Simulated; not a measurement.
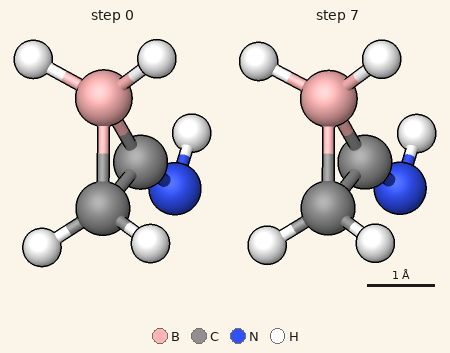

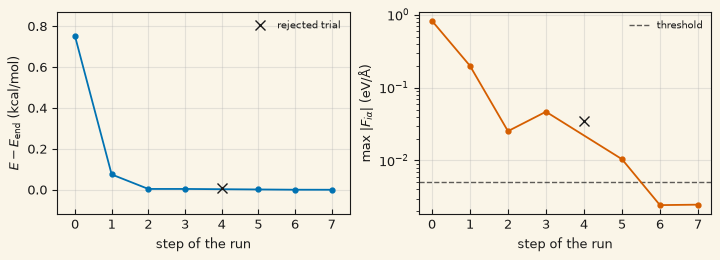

First and last geometry of a relaxation of C2H5BN (charge −1), with the history of the run. Style: ball-and-stick. Shown from a free direction.



Method: RKS PBE0-D4/def2-TZVPD.

Input
```yaml
crystal:
  periodic: [false, false, false]
  atoms:
    - {symbol: B, position_ang: [-0.149625, 0.650372, -0.818155]}
    - {symbol: C, position_ang: [-0.149906, 0.028171, 0.618437]}
    - {symbol: C, position_ang: [0.488424, -0.838924, -0.410153]}
    - {symbol: N, position_ang: [-0.332068, -0.079060, 1.894606]}
    - {symbol: H, position_ang: [0.631349, 1.577585, -1.062263]}
    - {symbol: H, position_ang: [-1.204037, 0.654393, -1.464004]}
    - {symbol: H, position_ang: [-0.051205, -1.770226, -0.675154]}
    - {symbol: H, position_ang: [1.580066, -1.003991, -0.308650]}
    - {symbol: H, position_ang: [-0.812998, 0.781679, 2.225335]}
basis:
  gaussian: {orbitals: def2-TZVPD}
total_charge: -1
hamiltonian: {xc: pbe0, dispersion: d4}
relax: {f_tol: 0.005, max_steps: 200}
```

Run as
```bash
dft run in.yaml --threads 2 --pin off --events-out ev --progress --plain --max-ram 4352MiB
```

Read the history and describe the run.

Answer. It converged. The largest moves after the best rigid fit, 0.034 Å, are those of H5 and H8. Largest moves by element: H 0.034 Å, N 0.024 Å, C 0.010 Å, B 0.009 Å. Among the contacts that change: B1–H5 1.237 → 1.219 Å, C3–H7 1.108 → 1.092 Å, C2–N4 1.294 → 1.277 Å, N4–H9 1.040 → 1.026 Å. Over 6 accepted moves (7 points after the start) the energy falls by 0.75 kcal/mol. Largest force component: 0.83 eV/Å at the start, 0.0025 eV/Å at the end. The line search rejected the trial step at point 4 of the run, counted from 0. The run took 17 s on 2 threads of Intel Xeon 6975P-C (shared host).

```csv
step,"E − E(0), kcal/mol","largest force component, eV/Å",note
0,0.00,0.8250,
1,-0.68,0.1991,
2,-0.75,0.0252,
3,-0.75,0.0466,
4,-0.74,0.0346,rejected
5,-0.75,0.0104,
6,-0.75,0.0024,
7,-0.75,0.0025,
```
